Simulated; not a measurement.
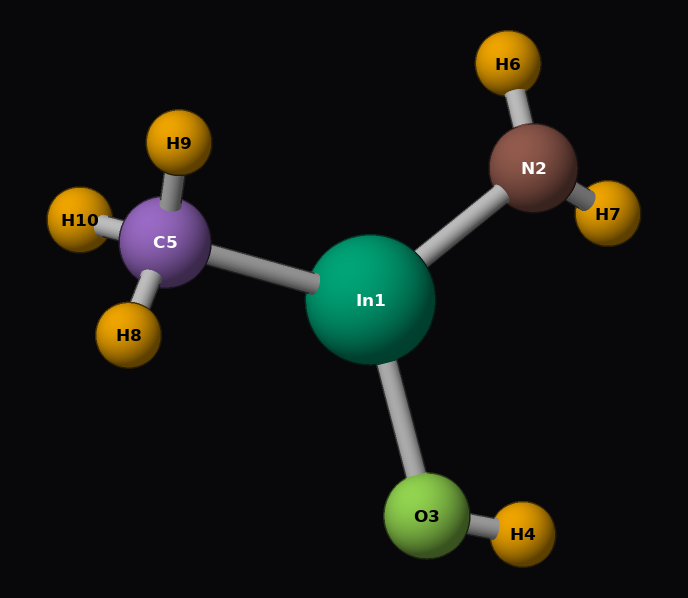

The questions are on Mulliken charges. Computed geometry: PBE0-D4/def2-TZVP optimisation. Level of theory: RKS PBE0-D4/def2-TZVP, core potentials on In.

List the Mulliken charges.

```json
{"atom": "In1", "value (e)": "0.86"}
{"atom": "N2", "value (e)": "−0.76"}
{"atom": "O3", "value (e)": "−0.69"}
{"atom": "H4", "value (e)": "0.30"}
{"atom": "C5", "value (e)": "−0.64"}
{"atom": "H6", "value (e)": "0.23"}
{"atom": "H7", "value (e)": "0.23"}
{"atom": "H8", "value (e)": "0.16"}
{"atom": "H9", "value (e)": "0.15"}
{"atom": "H10", "value (e)": "0.15"}
```

Mulliken values depend strongly on the basis set and can even reverse the polarity of a bond.

A run of the PBE0-D4/def2-TZVP vibrational analysis behind this (10 atoms in its input) took 1.9 min of wall time on 4 threads of Arm Neoverse V1. The host was shared, so the time is rough. The program was a development build.
